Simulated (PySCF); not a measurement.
# NMR shielding calculation of C8H9FO2

C8H9FO2, computed with GIAO revPBE/pcSseg-1 NMR shielding, non-relativistic, IEF-PCM dichloromethane (PySCF 2.14.0).

The geometry comes from this level: GFN1-xTB. Figures and captions count atoms from 1; the log counts them from 0 in places.

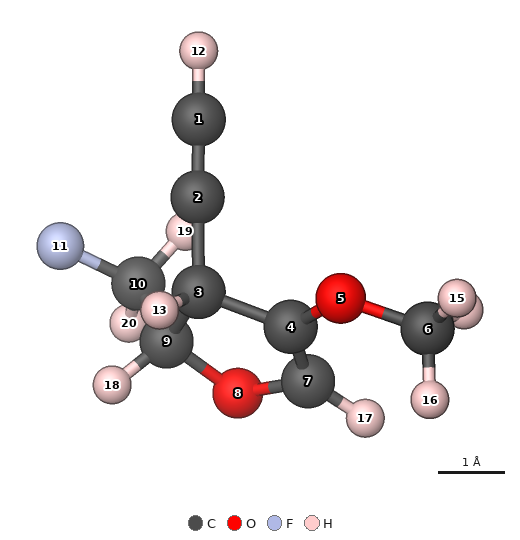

The structure (ball-and-stick view, seen at a tilt; atoms are numbered from 1 in the order of the input). Bond lengths as drawn: C–C 1.20 to 1.56 Å, C–F 1.37 Å, C–H 1.06 to 1.10 Å and C–O 1.36 to 1.43 Å.

Input file
```
{"job": {"xc": "revPBE", "basis": "pcSseg-1", "solvent": "dichloromethane", "grid": 1, "kind": "nmr", "pop": false}, "charge": 0, "multiplicity": 1}
C     -0.162100     2.174992    -1.856974
C     -0.316392     1.548479    -0.845956
C     -0.467788     0.774067     0.382485
C      0.726479    -0.130711     0.622493
O      1.956065     0.436260     0.726931
C      3.061889    -0.430740     0.890631
C      0.342884    -1.401956     0.670705
O     -1.026223    -1.551891     0.525414
C     -1.623277    -0.266896     0.351750
C     -2.425710    -0.311083    -0.949717
F     -3.215937     0.802280    -1.012326
H     -0.036351     2.740590    -2.741258
H     -0.600588     1.472901     1.218009
H      3.150997    -1.122680     0.043384
H      3.949542     0.201901     0.938029
H      2.977392    -1.010586     1.818673
H      0.887072    -2.320725     0.816699
H     -2.321346    -0.089260     1.183574
H     -1.780121    -0.316591    -1.833568
H     -3.081635    -1.187672    -0.952013
```

The first line tells a small driver script what to run in PySCF; the rest is the geometry in Å.

Launch command:
```bash
OMP_NUM_THREADS=1 python <driver script> task.json out
```

The program's output
```
final grid: 79352 points
cycle   1  E = -560.0620188500  dE =  1.514e+00  |g| = 9.008e-01  |ddm| = 4.320e+00
cycle   2  E = -559.7752700749  dE =  2.867e-01  |g| = 1.559e+00  |ddm| = 2.151e+00
cycle   3  E = -560.1960493941  dE = -4.208e-01  |g| = 2.727e-01  |ddm| = 1.476e+00
cycle   4  E = -560.2097698533  dE = -1.372e-02  |g| = 1.151e-01  |ddm| = 2.893e-01
cycle   5  E = -560.2120930817  dE = -2.323e-03  |g| = 6.002e-02  |ddm| = 1.237e-01
cycle   6  E = -560.2129547630  dE = -8.617e-04  |g| = 1.068e-02  |ddm| = 5.039e-02
cycle   7  E = -560.2129713021  dE = -1.654e-05  |g| = 5.363e-03  |ddm| = 1.077e-02
cycle   8  E = -560.2129763607  dE = -5.059e-06  |g| = 4.449e-04  |ddm| = 4.333e-03
cycle   9  E = -560.2129763980  dE = -3.736e-08  |g| = 1.584e-04  |ddm| = 6.707e-04
cycle  10  E = -560.2129764021  dE = -4.128e-09  |g| = 8.737e-05  |ddm| = 2.135e-04
cycle  11  E = -560.2129764036  dE = -1.453e-09  |g| = 3.113e-05  |ddm| = 9.624e-05
cycle  12  E = -560.2129764037  dE = -1.592e-10  |g| = 1.742e-05  |ddm| = 4.246e-05
converged SCF energy = -560.2129764037

GIAO shielding tensors (ppm)
atom      isotropic    diamagn.    paramagn.     s11        s22        s33       span
  0 C      106.663     255.565    -148.902     30.974     43.273    245.743    214.769
  1 C       99.080     262.972    -163.891      1.996      5.301    289.944    287.949
  2 C      138.699     246.214    -107.515    115.699    146.639    153.760     38.061
  3 C       35.790     256.218    -220.428    -42.463     70.098     79.735    122.198
  4 O      243.011     397.908    -154.897    166.931    258.903    303.200    136.269
  5 C      121.785     243.666    -121.881     89.520     95.885    179.950     90.430
  6 C       58.724     255.323    -196.599      5.835     71.343     98.995     93.159
  7 O      234.410     398.045    -163.635    175.793    223.399    304.039    128.246
  8 C       99.603     247.892    -148.289     68.769     84.691    145.347     76.577
  9 C       95.576     242.277    -146.702     64.214     73.508    149.004     84.790
 10 F      419.007     469.457     -50.451    383.240    419.191    454.588     71.348
 11 H       29.514      35.032      -5.518     24.010     24.837     39.697     15.687
 12 H       27.068      28.799      -1.731     23.770     25.789     31.645      7.875
 13 H       28.011      29.154      -1.144     24.892     25.645     33.495      8.604
 14 H       27.399      27.135       0.264     23.548     25.223     33.426      9.878
 15 H       27.952      27.754       0.198     24.922     25.241     33.693      8.770
 16 H       25.711      31.941      -6.230     23.174     26.219     27.741      4.568
 17 H       26.699      29.452      -2.753     23.680     25.939     30.477      6.797
 18 H       26.303      29.061      -2.758     24.540     26.561     27.809      3.269
 19 H       26.797      27.176      -0.379     22.628     27.881     29.882      7.253
```

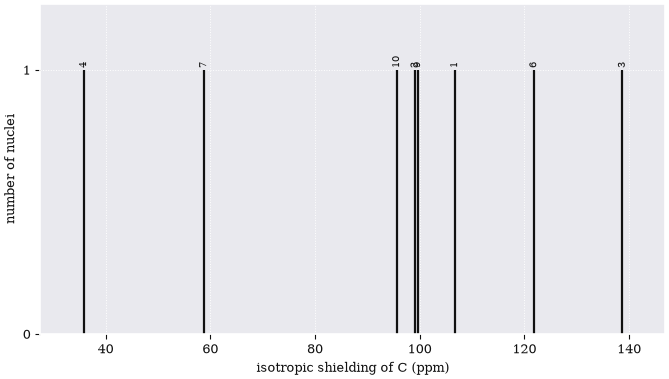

Isotropic shieldings of the carbon nuclei in this fixed geometry, labelled by atom number; shielding grows to the right, so chemical shift grows to the left. The least shielded is C4 (35.8 ppm), the most shielded C3 (138.7 ppm).

Summary

| quantity | value |
| --- | --- |
| outcome | converged |
| total energy | −560.212976 hartree |
| HOMO | −4.60 eV |
| LUMO | −0.24 eV |
| dipole moment | 2.91 D |
| isotropic shielding, C | 35.8 to 138.7 ppm |
| isotropic shielding, O | 234.4 to 243.0 ppm |
| isotropic shielding, F | 419.0 ppm |
| isotropic shielding, H | 25.7 to 29.5 ppm |
| hardware | 1 CPU thread, shared host |
| wall time | 24 s |
| peak memory | 1.2 GiB |

Hardware: one thread of AMD EPYC 7B13. The machine was shared with other jobs.
